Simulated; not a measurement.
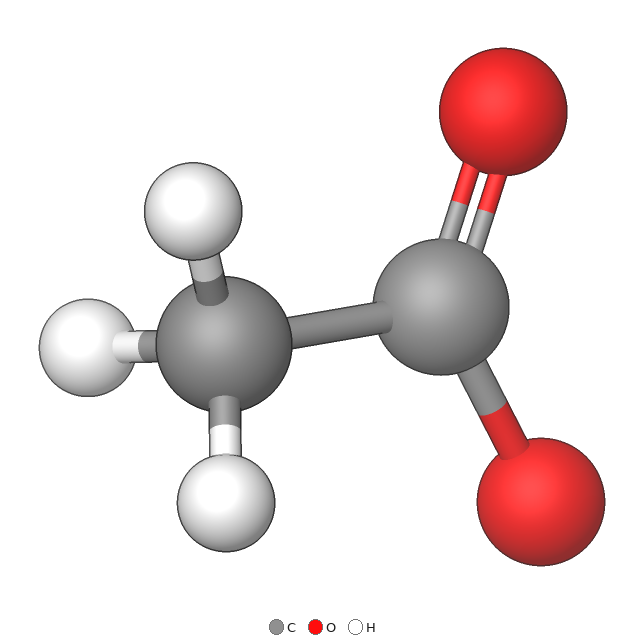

Charge −1, singlet. Geometry: moved along internal coordinates away from the minimum. Properties computed with RKS B3LYP-D4/def2-TZVPPD.

Computed properties:

The species is C₂H₃O₂⁻ (`CC(=O)[O-]`).
- dispersion correction: −17.6 kJ/mol

Timing: the run behind this (7 atoms in its input) took 3.4 s (wall time) on 2 threads (processor not recorded). The program was a development build.
